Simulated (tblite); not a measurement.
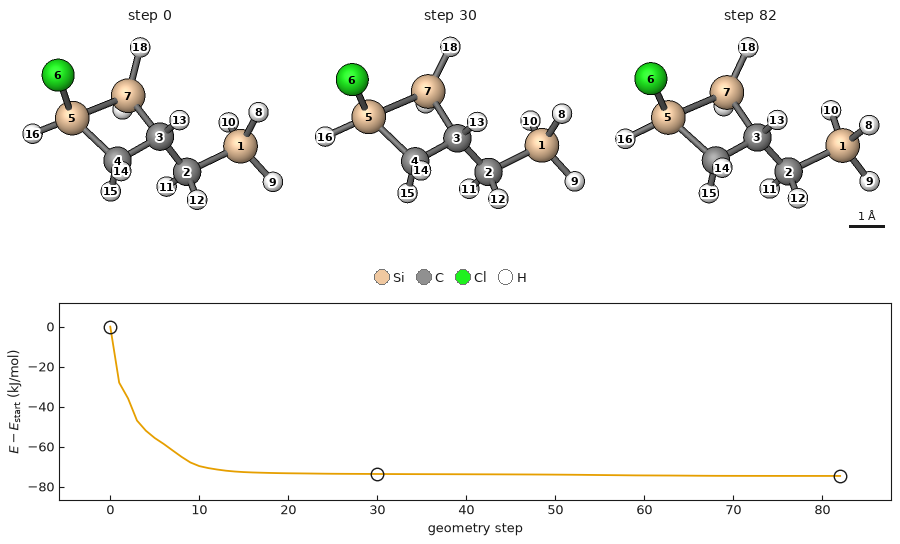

Frames of a relaxation of C3H11ClSi3, marked on the history of the run. The picture is a ball-and-stick view, seen at a tilt.

Method: GFN2-xTB geometry optimisation, gas phase in tblite 0.8.0. 

> Describe the path.

After 82 geometry steps the energy has fallen by 74.6 kJ/mol. The largest move after the best rigid fit is that of an H atom, 0.51 Å. By element the largest moves are H 0.51 Å, Cl 0.24 Å, Si 0.15 Å, C 0.11 Å. Among the contacts that change: Si–Si 2.213 → 2.328 Å, C–Si 1.843 → 1.925 Å, C–Si 1.857 → 1.936 Å, C–H 1.130 → 1.090 Å. Among the angles between lasting bonds that change: Si–Si–H 111.8° → 127.1°, Si–Si–H 112.5° → 125.8°, Cl–Si–H 115.5° → 104.1°. Among other motions, torsion angles change about C–Si by about 20°. From step 0 to 30: an H atom moves most (0.37 Å), energy −73.7 kJ/mol. From step 30 to 82: an H atom moves most (0.43 Å), energy −0.98 kJ/mol.

```csv
step,"E − E(0), kJ/mol"
0,0.00
1,-27.99
2,-35.89
3,-46.93
4,-52.02
5,-55.69
6,-58.63
7,-61.87
8,-65.07
9,-67.90
10,-69.72
14,-72.44
18,-73.15
21,-73.36
25,-73.55
29,-73.64
33,-73.72
37,-73.77
40,-73.81
44,-73.86
48,-73.93
52,-74.05
55,-74.19
59,-74.36
63,-74.44
67,-74.56
71,-74.61
74,-74.62
78,-74.64
82,-74.64
```

The GFN2-xTB geometry optimisation behind this (18 atoms in its input) took 0.85 s on one thread of Arm Neoverse V1, with a peak memory of 0.18 GiB. The host was shared with other jobs, which can slow a run.
